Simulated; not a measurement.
**C3H5ClGeN2: density, localisation and related maps**

Input

```
crystal:
  periodic: [false, false, false]
  atoms:
    - symbol: C
      position_ang: [-0.213850, 1.917255, 0.551251]
    - symbol: C
      position_ang: [0.033895, 1.001683, -0.448111]
    - symbol: C
      position_ang: [0.772426, 0.299471, 1.501318]
    - symbol: Cl
      position_ang: [-1.001406, 3.447045, 0.371892]
    - symbol: Ge
      position_ang: [1.303332, -1.648850, -0.617505]
    - symbol: N
      position_ang: [0.678899, -0.054987, 0.176814]
    - symbol: N
      position_ang: [0.245491, 1.476138, 1.753214]
    - symbol: H
      position_ang: [-0.190830, 1.021652, -1.511164]
    - symbol: H
      position_ang: [1.916733, -2.442744, 0.542912]
    - symbol: H
      position_ang: [2.344790, -1.270142, -1.681881]
    - symbol: H
      position_ang: [0.098442, -2.366592, -1.245123]
    - symbol: H
      position_ang: [1.240648, -0.349419, 2.242489]
basis:
  gaussian:
    orbitals: def2-SVPD
hamiltonian:
  xc: {name: PBE0}
output:
  forces: true
  orbitals: {seedname: orbitals}
```

Command:

```sh
dft run input.yaml --threads 2 --pin off --max-ram 5220MiB --events-out events.jsonl --progress --plain --runs-dir runs
```

Geometry: B3LYP/def2-SVP.

These are results of an electronic-structure code, isolated molecule in a Gaussian basis; Kohn-Sham density functional theory, functional PBE0, not measurements.

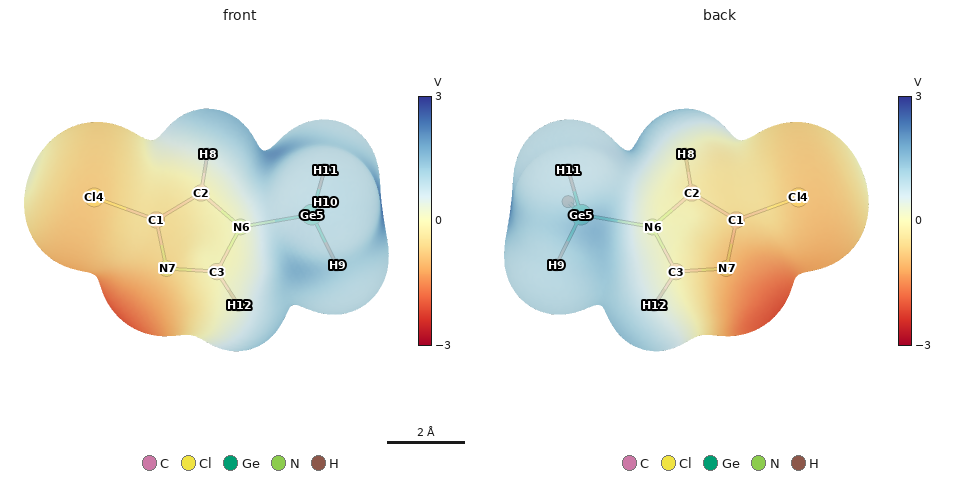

Figure 1. The electrostatic potential painted on the density surface at 0.002 e/bohr³, seen from the front and from behind; the colour scale runs from red (negative) to blue (positive).

Question: Which sites attract a positive test charge, and which a negative one?

Answer: A positive charge is drawn to the negative regions and a negative charge to the positive ones. The most negative region (about −2.0 V) lies over N7, the most positive (about +2.2 V) over Ge5. Cl4 shows a σ-hole: about +0.2 V at the tip opposite its bond, against about −0.8 V on its flanks. N7 is a likely acceptor of a hydrogen bond.

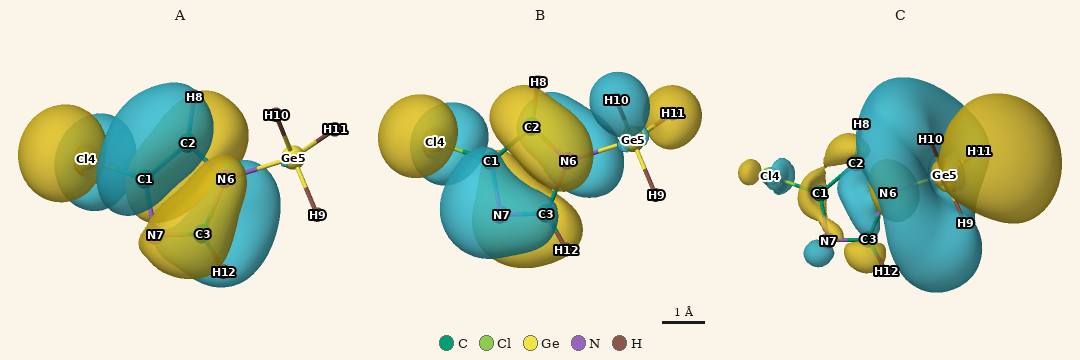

Figure 2. Three frontier orbitals at ±0.06 Å⁻³ᐟ² (yellow and cyan are the two phases), in no order.

Question: Order the three orbitals by energy and name them.

Answer: B is the HOMO−1 (−8.22 eV). Its weight (Hirshfeld) is mainly on N7 (about 35 %), N6 (about 20 %), Cl4 (about 10 %), C3 (about 10 %), C2 (about 10 %) and C1 (about 5 %). A is the HOMO (−6.66 eV). By Hirshfeld shares it lies mainly on C2 (about 25 %), C1 (about 20 %), Cl4 (about 20 %), C3 (about 15 %) and N6 (about 5 %). C is the LUMO (−0.44 eV). It lies mainly on Ge5 (about 55 %), N6 (about 10 %), H9 (about 5 %), H10 (about 5 %) and H11 (about 5 %).

Question: What is the HOMO–LUMO gap?

Answer: 6.22 eV between the orbital energies.

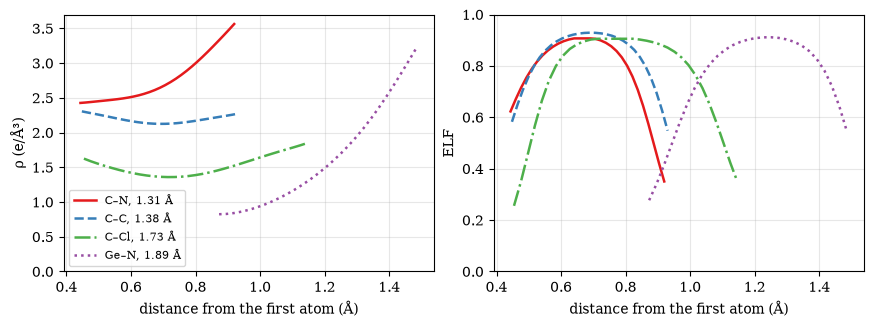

Figure 3. Total electron density and electron localisation function along straight lines between neighbouring atoms. The curves leave out the atomic cores.

Question: Compare the contacts.

Answer: C–N (1.31 Å): ρ is about 2.6 e/Å³ halfway; the ELF peaks at about 0.90 between the atoms; a covalent bond.
C–C (1.38 Å): the density is about 2.1 e/Å³ at the midpoint; the ELF peaks at about 0.95 between the atoms (localised, covalent bonding).
C–Cl (1.73 Å): ρ at the midpoint is about 1.5 e/Å³; the ELF peaks at about 0.90 between the atoms (localised, covalent bonding).
Ge–N (1.89 Å): the density is about 0.86 e/Å³ at the midpoint; the ELF peaks at about 0.90 in the valence shell of N, 0.6 Å from its nucleus, and is about 0.50 at the midpoint.

Timing: the run behind this (12 atoms in its input) took 29 s on 2 threads of Intel Xeon at 2.5 GHz (Skylake/Cascade Lake). The host was shared, so the time is rough. The program was a development build.
